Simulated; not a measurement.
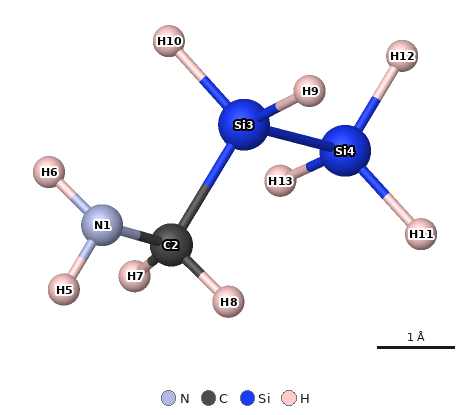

Figure 1. The input geometry (ball-and-stick view, seen at a tilt; atoms are numbered from 1 in the order of the input).

# CH₉NSi₂ (charge +1): single-point calculation

System: CH₉NSi₂, charge +1, multiplicity 2.
Method: UKS PBE0-DH/def2-TZVPD.

The geometry comes from this level: PBE0-D4/def2-TZVP.

### The input
```yaml
crystal:
  periodic: [true, true, true]
  atoms:
    - {symbol: N, position_ang: [-1.423005, 0.849225, 1.793087]}
    - {symbol: C, position_ang: [-1.101093, 0.326596, 0.471317]}
    - {symbol: Si, position_ang: [0.712498, -0.195431, 0.392020]}
    - {symbol: Si, position_ang: [1.298900, -0.864265, -1.774066]}
    - {symbol: H, position_ang: [-2.398348, 1.113931, 1.855461]}
    - {symbol: H, position_ang: [-0.875914, 1.675394, 1.998137]}
    - {symbol: H, position_ang: [-1.317634, 1.011218, -0.364644]}
    - {symbol: H, position_ang: [-1.698894, -0.573712, 0.292243]}
    - {symbol: H, position_ang: [0.977058, -1.301282, 1.351809]}
    - {symbol: H, position_ang: [1.565181, 0.965332, 0.785124]}
    - {symbol: H, position_ang: [0.464258, -2.017948, -2.210484]}
    - {symbol: H, position_ang: [2.728704, -1.272338, -1.833696]}
    - {symbol: H, position_ang: [1.088691, 0.248379, -2.741508]}
basis:
  gaussian: {orbitals: def2-TZVPD}
total_charge: 1
magnetization: {spin_polarized: true, initial_magnetization: 1}
hamiltonian: {xc: {name: PBE0-DH}, pseudopotentials: {relativity: scalar}}
output: {forces: true}
```

Machine: 4 threads of Arm Neoverse V2, 23 GiB of memory available, shared host.

Launch command:
```bash
dft run in.yaml --threads 4 --pin off --events-out ev --progress --plain --max-ram 10444MiB
```

### What the program printed
```
Error: YAML parse error: error: line 2 column 3: crystal: missing field `lattice` (a structure is typed as `lattice` and `atoms`, a molecule's as `atoms` in Å alone, or read from a run's directory, `checkpoint`)
 --> <input>:2:3
  |
1 | crystal:
2 |   periodic: [true, true, true]
  |   ^ crystal: missing field `lattice` (a structure is typed as `lattice` and `atoms`, a molecule's as `atoms` in Å alone, or read from a run's directory, `checkpoint`)
3 |   atoms:
4 |     - {symbol: N, position_ang: [-1.423005, 0.849225, 1.793087]}
  |
```

### What the run reported

| quantity | value |
| --- | --- |
| outcome | refused by the program |

### Diagnosis

The input was spoiled on purpose: periodic. The program refused the input: “YAML parse error: error: line 2 column 3: crystal: missing field `lattice` (a structure is typed as `lattice` and `atoms`, a molecule's as `atoms` in Å alone, or read from a run's directory, `checkpoint`) --> <input>:2:3 | 1 | crystal: 2 | periodic: [true, true, true] | ^ crystal: missing field `lattice` (a structure …”

Run time: the run behind this (13 atoms in its input) lasted 0.05 s of wall time on 4 threads of Arm Neoverse V2. The machine was shared, so the time is rough. The program was a development build.
